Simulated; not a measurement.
# Phonons of Al-Ir stack of (111) layers

The plan: relax Al-Ir stack of (111) layers, check its phonons, and, if the lattice is stable, compute its Eliashberg function and ρ(T).

Program: an electronic-structure code. Level of theory: DFT PBEsol, scalar-relativistic, plane waves, PAW; PAW set soft_1. Results are calculated unless marked as measured.

### 1. The starting structure

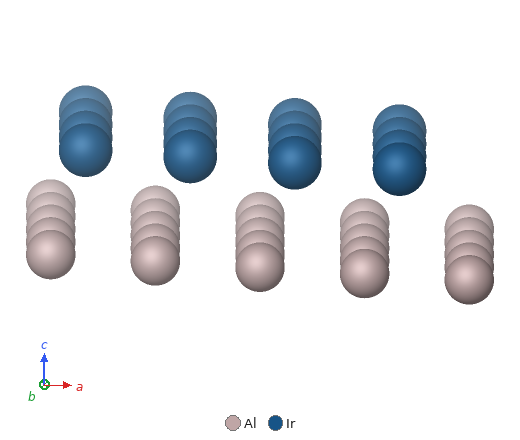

The starting structure, seen nearly edge on (aluminium light grey, iridium blue). 4×4×1 cells are drawn. Some periodic images of atoms are drawn too.

The cell holds 2 atoms: 1 Al and 1 Ir. Its edges and angles: a = 2.715 Å, b = 2.715 Å, c = 13.217 Å, α = 90.0°, β = 90.0°, γ = 120.0°. Vacuum lies along c.

### 2. Rough relaxation

The start is far from rest, so a relaxation with loose thresholds does the first part.

input.yaml

```yaml
crystal:
  lattice:
    - [2.71529, 0.0, 0.0]
    - [-1.35765, 2.35151, 0.0]
    - [0.0, 0.0, 13.21703]
  atoms:
    - { symbol: Al, position: [0.0, 0.0, 0.41612995] }
    - { symbol: Ir, position: [0.33333333, 0.66666667, 0.58387005] }
  periodic: [true, true, false]
kpoints:
  mp_grid: { grid: [9, 9, 1] }
hamiltonian:
  xc: pbesol
  pseudopotentials: { kind: paw, paw: { folder: soft_1 }, xc_functional: pbe }
scf:
  occupations: { method: gaussian, width: 0.1 }
output:
  forces: true
  stress: true
  eigenvalues: true
relax:
  adjacent_minimum: "off"
  f_tol: 0.05
  max_steps: 80
  cell: { stress_2d_tol: 0.02 }
```

Command:

```bash
$ dft run input.yaml --threads 4 --pin off --max-ram 20480MiB --backend cpu --events-out ev --progress --plain --runs-dir out
```

Numbers of over 12 decimals in the logs are rounded to 6 here.

The program printed:

```text
Warning: crystal.periodic: the lattice vector that does not repeat stood 0.000° off the slab's normal, 13.217 Å along it as the deck builds it. The run solves the slab on a vector along the normal, 28.234 Å long, with every atom where it was (on the deck's vector they left 11.00 Å outside them, and the widest stretch free of ions among them is 2.22 Å). A fractional position that the run reports is one of the run's ce [...]
The last accepted step is kept in <dir> (removed where the run ends without a failure and the disk answers)
crystal.periodic: the lattice vector that does not repeat stood 0.000° off the slab's normal, 13.217 Å along it as the deck builds it. The run solves the slab on a vector along the normal, 28.234 Å long, with every atom where it was (on the deck's vector they left 11.00 Å outside them, and the widest stretch free of ions among them is 2.22 Å). A fractional position that the run reports is one of the run's cell, which [...]
Engine: dft, aarch64-unknown-linux-gnu
Pseudopotentials: kind: paw
Pseudopotential: Al, paw, valence charge 3, recommended cutoff 420 eV (normal), soft_1/Al.paw
Pseudopotential: Ir, paw, valence charge 17, recommended cutoff 420 eV (normal), soft_1/Ir.paw
Functional definition: PBEsol
  exchange = pbesol_x
  correlation = pbesol_c
Crystal: 2 atoms, lattice volume = 180.275 Å³
Basis set: ecut = 420 eV, 3545 PW (Γ), exchange–correlation on 40×40×384 points (8 copies of the dense FFT grid, shifted against one another)
Bands: 14, of which v1, the nominal top of the filled ones, is band 10 counted from 1 (9 counted from 0)
Symmetry: 6 space group operations
Space group: P3m1 (ITA 156), of the structure as read, at distance tolerance 5.6e-5 Å
k-points: 12 of 81 (time reversal used)
Non-local potential: Al, projectors of the file, l = 0: 2, l = 1: 2, l = 2: 1
Non-local potential: Ir, projectors of the file, l = 0: 3, l = 1: 2, l = 2: 2, l = 3: 1
PAW form: soft (Blöchl's): semilocal exchange-correlation on the pseudo side does not see the compensation charge
PAW frozen core: Al, regenerated for the run's functional, and the local potential with it (the file was generated under x = pbe(κ = 0.804, μ = 0.219515), c = pbe(β = 0.066725))
PAW frozen core: Ir, regenerated for the run's functional, and the local potential with it (the file was generated under x = pbe(κ = 0.804, μ = 0.219515), c = pbe(β = 0.066725))
PAW one-centre angular grid: Al, 110 points (default); XC on 64 Gauss nodes
PAW one-centre angular grid: Ir, 590 points (default); XC on 64 Gauss nodes
Initial density: superposition of atomic densities (neutral atoms: chi_scale 0, normalization atom)
Initial wavefunctions: pseudopotential atomic-orbital guess
Functional: x = pbesol(κ = 0.804, μ = 0.123457), c = pbesol(β = 0.046)
SCF iter   1: F=—  HF=-12324.749339 eV  |F-HF|=—  |Δ(HF+E_count)|=         —  Δρ=2.20e-2  dr2=3.03e0  ethr=3.10e-3  ⟨swp⟩=14.1  Hψ=1899  notcnv=0
preconditioner: auto → LDOS  [metal: Δε(μ)=0.056 eV  Ē_g=7.448 eV  σ=0.100 eV  W_gap=0.31  n_scr=16 (ndim 8)  ℏωp=9.6 eV  f_vac=0.744  D(μ)=2.81/eV (n_scr^D=14)  β→1.0]
SCF iter   2: F=—  HF=-12324.563198 eV  |F-HF|=—  |Δ(HF+E_count)|=   1.86e-1  Δρ=1.98e-2  dr2=2.63e0  ethr=3.10e-3  ⟨swp⟩=5.0  Hψ=668  notcnv=0  defer=1
SCF iter   3: F=—  HF=-12324.189956 eV  |F-HF|=—  |Δ(HF+E_count)|=   3.73e-1  Δρ=4.03e-3  dr2=2.28e-1  ethr=3.10e-3  ⟨swp⟩=4.3  Hψ=526  notcnv=0  defer=1
SCF iter   4: F=—  HF=-12324.169210 eV  |F-HF|=—  |Δ(HF+E_count)|=   2.07e-2  Δρ=1.45e-3  dr2=3.78e-3  ethr=1.14e-3  ⟨swp⟩=3.3  Hψ=378  notcnv=0  defer=1
SCF iter   5: F=—  HF=-12324.168544 eV  |F-HF|=—  |Δ(HF+E_count)|=   6.66e-4  Δρ=4.56e-4  dr2=6.73e-4  ethr=1.89e-5  ⟨swp⟩=4.2  Hψ=432  notcnv=0  defer=1
SCF iter   6: F=—  HF=-12324.168574 eV  |F-HF|=—  |Δ(HF+E_count)|=   2.93e-5  Δρ=1.14e-4  dr2=7.38e-5  ethr=3.37e-6  ⟨swp⟩=3.3  Hψ=339  notcnv=0  defer=1
SCF iter   7: F=—  HF=-12324.168599 eV  |F-HF|=—  |Δ(HF+E_count)|=   2.49e-5  Δρ=4.35e-5  dr2=3.84e-6  ethr=3.69e-7  ⟨swp⟩=2.8  Hψ=269  notcnv=0  defer=1
SCF iter   8: F=—  HF=-12324.168604 eV  |F-HF|=—  |Δ(HF+E_count)|=   5.31e-6  Δρ=1.05e-5  dr2=3.59e-7  ethr=1.92e-8  ⟨swp⟩=3.7  Hψ=387  notcnv=0  defer=1
iter 9 did not close the SCF: its close was put off until two iterations running show no level that it waits for move by more than its bar (scf_convergence_deferred on its scf_iter line)
SCF iter   9: F=-12324.168604 eV  HF=-12324.168604 eV  |F-HF|=1.64e-8  |Δ(HF+E_count)|=   4.63e-8  Δρ=2.89e-6  dr2=5.37e-8  ethr=5.00e-10  ⟨swp⟩=14.9  Hψ=1251  notcnv=0
iter 10 did not close the SCF: its close was put off until two iterations running show no level that it waits for move by more than its bar (scf_convergence_deferred on its scf_iter line)
SCF iter  10: F=-12324.168604 eV  HF=-12324.168604 eV  |F-HF|=2.18e-9  |Δ(HF+E_count)|=   2.39e-8  Δρ=7.21e-7  dr2=9.13e-10  ethr=2.69e-10  ⟨swp⟩=5.4  Hψ=860  notcnv=0
SCF iter  11: F=-12324.168604 eV  HF=-12324.168604 eV  |F-HF|=1.19e-9  |Δ(HF+E_count)|=   1.50e-9  Δρ=1.17e-7  dr2=1.81e-11  ethr=4.56e-12  ⟨swp⟩=3.9  Hψ=749  notcnv=0
SCF 1 converged in 11 iterations: F = -12324.168604 eV  dr2 = 1.81e-11
  greatest PAW one-centre occupation: 1.000 electrons in one spin orbital (limit 2), on the Ir atom at site 1 (counted from 0), in its partial waves of l = 0
relax step   1: F+E_penalty+E_count = -12324.16860395 eV  Δ(F+E_penalty+E_count) = +0.000e0 eV  max|allowed force component| = 1.094e0 eV/Å  Δτ_max = 0.0000 Å  P = -6.388 N/m  Ω = 180.275 Å³  fix = [c, alpha, beta]  reactions: c -0.000 N/m  (11 SCF iters, dr2 threshold 1.00e-7 eV, accepted)
Crystal: 2 atoms, lattice volume = 170.964 Å³
Basis set: ecut = 420 eV, 3437 PW (Γ), exchange–correlation on 40×40×384 points (8 copies of the dense FFT grid, shifted against one another)
Initial density: handed on by an earlier stage of this run
Initial wavefunctions: those handed on with the density
iter 1 solved again at ethr=1.94e-3 eV; its pass at ethr=3.10e-3 eV (dr2=3.89e-1 eV) is discarded
SCF iter   1: F=—  HF=-12324.331431 eV  |F-HF|=—  |Δ(HF+E_count)|=         —  Δρ=1.07e-2  dr2=3.94e-1  ethr=1.94e-3  ⟨swp⟩=1.0  Hψ=1826  notcnv=0
preconditioner: auto → LDOS  [metal: Δε(μ)=0.026 eV  Ē_g=7.736 eV  σ=0.100 eV  W_gap=0.14  n_scr=16 (ndim 8)  ℏωp=9.8 eV  f_vac=0.766  D(μ)=2.53/eV (n_scr^D=14)  β→1.0]
SCF iter   2: F=—  HF=-12324.390400 eV  |F-HF|=—  |Δ(HF+E_count)|=   5.90e-2  Δρ=9.58e-3  dr2=1.08e0  ethr=1.94e-3  ⟨swp⟩=5.8  Hψ=526  notcnv=0  defer=1  recentre
[...]
SCF iter   3: F=—  HF=-12324.303126 eV  |F-HF|=—  |Δ(HF+E_count)|=   2.35e-2  Δρ=9.59e-4  dr2=2.69e-3  ethr=2.89e-4  ⟨swp⟩=3.0  Hψ=437  notcnv=0  defer=1
SCF iter   4: F=—  HF=-12324.302759 eV  |F-HF|=—  |Δ(HF+E_count)|=   3.68e-4  Δρ=1.63e-4  dr2=2.74e-4  ethr=1.34e-5  ⟨swp⟩=3.8  Hψ=394  notcnv=0  defer=1
SCF iter   5: F=—  HF=-12324.302772 eV  |F-HF|=—  |Δ(HF+E_count)|=   1.32e-5  Δρ=1.05e-4  dr2=8.22e-5  ethr=1.37e-6  ⟨swp⟩=2.9  Hψ=311  notcnv=0  defer=1
SCF iter   6: F=—  HF=-12324.302762 eV  |F-HF|=—  |Δ(HF+E_count)|=   9.98e-6  Δρ=3.64e-5  dr2=9.21e-6  ethr=4.11e-7  ⟨swp⟩=2.3  Hψ=248  notcnv=0  defer=1
SCF iter   7: F=—  HF=-12324.302763 eV  |F-HF|=—  |Δ(HF+E_count)|=   1.41e-6  Δρ=2.00e-5  dr2=1.38e-6  ethr=4.60e-8  ⟨swp⟩=3.5  Hψ=373  notcnv=0  defer=1
SCF iter   8: F=-12324.302763 eV  HF=-12324.302763 eV  |F-HF|=2.84e-8  |Δ(HF+E_count)|=   1.79e-7  Δρ=4.59e-6  dr2=6.50e-8  ethr=1.00e-9  ⟨swp⟩=11.6  Hψ=1399  notcnv=0
SCF 3 converged in 8 iterations: F = -12324.302763 eV  dr2 = 6.50e-8
relax step   3: F+E_penalty+E_count = -12324.30276295 eV  Δ(F+E_penalty+E_count) = -4.503e-2 eV  max|allowed force component| = 1.716e-1 eV/Å  Δτ_max = 0.0376 Å  P = -0.284 N/m  Ω = 175.837 Å³  energy of the carried Pulay correction = +2.281e-4 eV  fix = [c, alpha, beta]  reactions: c -0.000 N/m  (8 SCF iters, dr2 threshold 2.00e-7 eV, accepted)
[...]
relax step   4: F+E_penalty+E_count = -12324.30538551 eV  Δ(F+E_penalty+E_count) = -2.623e-3 eV  max|allowed force component| = 7.081e-2 eV/Å  Δτ_max = 0.0108 Å  P = +0.310 N/m  Ω = 175.868 Å³  energy of the carried Pulay correction = +2.264e-4 eV  fix = [c, alpha, beta]  reactions: c +0.000 N/m  (7 SCF iters, dr2 threshold 2.00e-7 eV, accepted)
[...]
relax step   5: F+E_penalty+E_count = -12324.30677880 eV  Δ(F+E_penalty+E_count) = -1.393e-3 eV  max|allowed force component| = 1.140e-2 eV/Å  Δτ_max = 0.0126 Å  P = +0.473 N/m  Ω = 176.632 Å³  energy of the carried Pulay correction = +1.868e-4 eV  fix = [c, alpha, beta]  reactions: c +0.000 N/m  (9 SCF iters, dr2 threshold 2.00e-7 eV, accepted)
[...]
relax step   6: F+E_penalty+E_count = -12324.30720643 eV  Δ(F+E_penalty+E_count) = -4.276e-4 eV  max|allowed force component| = 5.458e-3 eV/Å  Δτ_max = 0.0051 Å  P = +0.065 N/m  Ω = 177.579 Å³  energy of the carried Pulay correction = +1.379e-4 eV  fix = [c, alpha, beta]  reactions: c +0.000 N/m  (8 SCF iters, dr2 threshold 2.00e-7 eV, accepted)
[...]
relax step   7: F+E_penalty+E_count = -12324.30720806 eV  Δ(F+E_penalty+E_count) = -1.631e-6 eV  max|allowed force component| = 1.066e-4 eV/Å  Δτ_max = 0.0000 Å  P = +0.000 N/m  Ω = 177.669 Å³  energy of the carried Pulay correction = +1.332e-4 eV  fix = [c, alpha, beta]  reactions: c +0.000 N/m  (7 SCF iters, dr2 threshold 6.99e-9 eV, accepted)
Initial wavefunctions: pseudopotential atomic-orbital guess (no wavefunctions were taken with the density)
iter 1 solved again at ethr=1.66e-6 eV; its pass at ethr=3.10e-3 eV (dr2=3.32e-4 eV) is discarded
SCF iter   1: F=—  HF=-12324.307088 eV  |F-HF|=—  |Δ(HF+E_count)|=         —  Δρ=9.93e-6  dr2=3.25e-8  ethr=1.66e-6  ⟨swp⟩=5.3  Hψ=2503  notcnv=0
eigensolver tolerance schedule: the retry pair's looser diagonalisation over-reported the residual by 10232.60 of it (diagonalisation noise at an unbounded share of the residual, at the tolerance the schedule requests for it); recorded, not acted on — ethr = c·dr2/N_el stays at c = 1.0e-1
preconditioner: auto → LDOS  [metal: Δε(μ)=0.015 eV  Ē_g=7.298 eV  σ=0.100 eV  W_gap=0.09  n_scr=16 (ndim 8)  ℏωp=9.7 eV  f_vac=0.764  D(μ)=3.10/eV (n_scr^D=14)  β→1.0]
SCF iter   2: F=—  HF=-12324.307087 eV  |F-HF|=—  |Δ(HF+E_count)|=   1.21e-6  Δρ=3.93e-6  dr2=2.76e-8  ethr=1.62e-10  ⟨swp⟩=6.8  Hψ=699  notcnv=0
SCF iter   3: F=—  HF=-12324.307087 eV  |F-HF|=—  |Δ(HF+E_count)|=   4.38e-9  Δρ=1.55e-6  dr2=6.36e-9  ethr=1.38e-10  ⟨swp⟩=3.7  Hψ=358  notcnv=0
SCF iter   4: F=—  HF=-12324.307087 eV  |F-HF|=—  |Δ(HF+E_count)|=   4.70e-9  Δρ=5.76e-7  dr2=1.53e-9  ethr=3.18e-11  ⟨swp⟩=3.3  Hψ=332  notcnv=0
SCF iter   5: F=—  HF=-12324.307087 eV  |F-HF|=—  |Δ(HF+E_count)|=  8.91e-10  Δρ=1.32e-7  dr2=3.03e-10  ethr=7.65e-12  ⟨swp⟩=1.8  Hψ=235  notcnv=0
SCF iter   6: F=—  HF=-12324.307087 eV  |F-HF|=—  |Δ(HF+E_count)|=  8.44e-10  Δρ=7.45e-8  dr2=7.98e-11  ethr=1.52e-12  ⟨swp⟩=2.3  Hψ=262  notcnv=0
SCF iter   7: F=—  HF=-12324.307087 eV  |F-HF|=—  |Δ(HF+E_count)|=  3.07e-10  Δρ=2.17e-8  dr2=3.79e-12  ethr=1.00e-12  ⟨swp⟩=1.6  Hψ=199  notcnv=0
SCF iter   8: F=-12324.307087 eV  HF=-12324.307087 eV  |F-HF|=1.82e-11  |Δ(HF+E_count)|=  1.82e-12  Δρ=1.90e-8  dr2=1.31e-12  ethr=1.00e-12  ⟨swp⟩=14.2  Hψ=1372  notcnv=0
SCF 8 converged in 8 iterations: F = -12324.307087 eV  dr2 = 1.31e-12
relax step   8: F+E_penalty+E_count = -12324.30708666 eV  Δ(F+E_penalty+E_count) = +1.214e-4 eV  max|allowed force component| = 8.861e-5 eV/Å  Δτ_max = 0.0000 Å  P = +0.001 N/m  Ω = 177.669 Å³  fix = [c, alpha, beta]  reactions: c +0.000 N/m  stress off target by 5.07e-4 N/m on what of the cell is left free  SCF on the basis re-selected at this cell (its energy is not comparable with the rows above)  (8 SCF iters)
basis re-selected at this cell: Δ(F+E_penalty+E_count) = +1.214e-4 eV, ΔP = +0.000 N/m vs the last step (what re-selecting the basis moved, of the pressure what is left beyond the Pulay correction that the steps carried, after the strain that the cell walked since its last selection, with what the two solves' SCF thresholds leave and, on support functions, any second-order correction that the steps lacked; it is no m [...]
SCF converged after 8 iterations
Free energy (F): -12324.307087 eV
Harris-Foulkes:  -12324.307087 eV  (|F-HF|=1.82e-11)
Internal energy: -12324.291563 eV  (E = F + TS)
E sigma→0 (E₀):  -12324.299325 eV
Entropy (-TS):   -0.015524 eV (-7.762 meV/atom)
Fermi energy:    -4.859705 eV
--- Per-component energies (eV) ---
  E_band       = -617.940370
  E_kinetic    = 564.322787
  E_local      = -36605.329508  (includes V_loc(G=0)·N_el)
  E_nonlocal   = 204.145723
  E_hartree    = 17895.571394
  E_xc         = -265.950400
  E_vxc        = -284.995800  (∫ρ·V_xc dr)
  E_paw        = -9587.283550  (= ΣΔE_a)
  E_vpaw       = -287.226713  (= ΣTr[D̂ρ^β])
  E_aug_tail   = 0.000362  (compensation charges beyond the density's cutoff)
  E_ewald      = 15469.947140
  E_core_change = 0.284487  (= ΣΔE_core)
  E_smearing   = -0.015524  (= −TS)
  E_closure    = -0.000000  (closes the sum)
  Σ components = -12324.307087   (vs F -12324.307087, Δ=0.00e0)
--- Forces (eV/Å), atoms counted from 1 ---
  atom   1  Al    -0.00000000    -0.00000000     0.00008875
  atom   2  Ir    -0.00000000    -0.00000000    -0.00008848
  max |Σ_I F_I| component: 2.67e-7 eV/Å
--- 2D stress c σ (N/m, compression-positive) ---
        0.000507       0.000000       0.000000
        0.000000       0.000507      -0.000000
        0.000000      -0.000000       0.000000
  P = ½ c Tr σ = 0.0005 N/m
--- Band table (eV; the first three rows and the last of 12) ---
  k-point 0: bands = [... 6 lower, -7.8727, -7.7712, -7.7712, -5.4544, -4.8628, -4.8628, -1.1920, 0.0523]
  k-point 1: bands = [... 6 lower, -8.1026, -7.6547, -7.3643, -6.4455, -4.9929, -3.9624, -0.8020, 0.3783]
  k-point 2: bands = [... 6 lower, -8.4862, -7.5701, -7.0501, -6.2337, -5.2962, -2.8210, 0.1968, 1.3011]
  k-point 11: bands = [... 6 lower, -8.1283, -7.8724, -7.8301, -4.2160, -3.6050, -2.3195, 0.8360, 1.8758]
--- Relaxed structure (7 steps of the walk, 7 accepted, 1 SCFs on fresh bases) ---
  F+E_penalty+E_count = -12324.30708666 eV   max|allowed force component| = 8.861e-5 eV/Å   (the final SCF, on the basis selected at the relaxed cell)
  cell:  # Å, volume = 177.6690 Å³
    - [2.695591, 2.8658081543484514e-6, 0]
    - [-1.347798, 2.334449, 0]
    - [0, 0, 28.234052]
  atoms:
    - { symbol: Al, position: [-2.101011752936904e-17, 4.375289210256832e-17, 0.198561] }
    - { symbol: Ir, position: [0.333333, 0.666667, 0.269563] }
```

Wall time 11 s (4 threads of Arm Neoverse V2, shared host); peak memory 0.45 GiB.

Step by step:

| step | energy less that of the first step (eV) | largest force component (eV/Å) | volume (Å³) |
| --- | --- | --- | --- |
| 1 | 0.0000 | 1.0940 | 180.28 |
| 2 | -0.0891 | 0.5929 | 170.96 |
| 3 | -0.1342 | 0.1716 | 175.84 |
| 4 | -0.1368 | 0.0708 | 175.87 |
| 5 | -0.1382 | 0.0114 | 176.63 |
| 6 | -0.1386 | 0.0055 | 177.58 |
| 7 | -0.1386 | 0.0001 | 177.67 |
| 8* | -0.1385 | 0.0001 | 177.67 |

Relaxation steps marked * repeat the geometry before them on a plane-wave basis chosen anew for their cell, so energy and pressure can jump there.

Forces are held to the 6 operations that the run works with; a distortion that breaks them can't arise in this run.

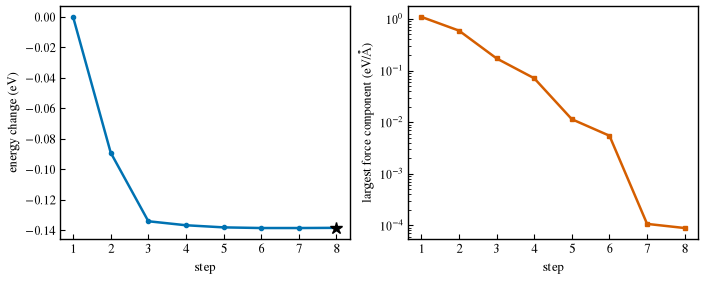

Energy and largest force along the relaxation. Stars mark steps on a basis chosen anew.

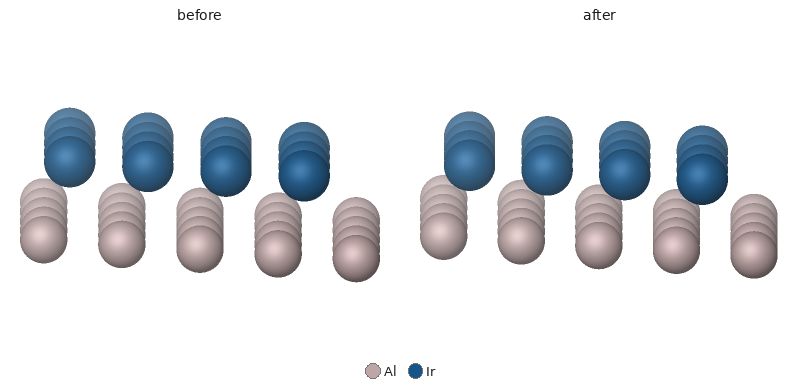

The structure before and after the relaxation, drawn at the same scale.

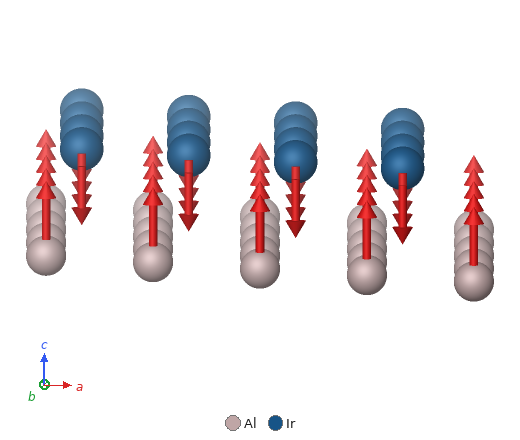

Displacements in the relaxation, exaggerated, measured against the changing cell; the longest in the cell stands for 0.11 Å. 4×4×1 cells are drawn. Some periodic images of atoms are drawn too.

| cell as run | before | after | change |
| --- | --- | --- | --- |
| a (Å) | 2.715 | 2.696 | -0.7 % |
| b (Å) | 2.715 | 2.696 | -0.7 % |

The atoms that moved most (Å, along periodic axes as changes of fractional coordinates times the final cell, across vacuum about the mean position):

| atom | dx | dy | dz | length |
| --- | --- | --- | --- | --- |
| Al1 | 0.000 | 0.000 | 0.106 | 0.106 |
| Ir2 | 0.000 | 0.000 | -0.106 | 0.106 |

The relaxed structure:

```xyz
2
Lattice="2.6956 0.0000 0.0000 -1.3478 2.3344 0.0000 0.0000 0.0000 28.2341" Properties=species:S:1:pos:R:3
Al    0.0000    0.0000    5.6062
Ir    0.0000    1.5563    7.6109
```

This step gave:

| Property | Result |
| --- | --- |
| metallic on mesh | yes |
| gap on the k-mesh | 0 eV |

The relaxation ends with a largest force component of 8.9e-5 eV/Å.

(Part 1 of 4 ends here.)

[Logs are printed without paths, hosts, clocks, repeated set-up lines and the standing remarks that a program may print on its own settings, such as how far it seeks lower states.]

[Hosts, paths, dates, database ids (printed as entryN), source tags and the programs' standing remarks are cut or masked in the printed files.]
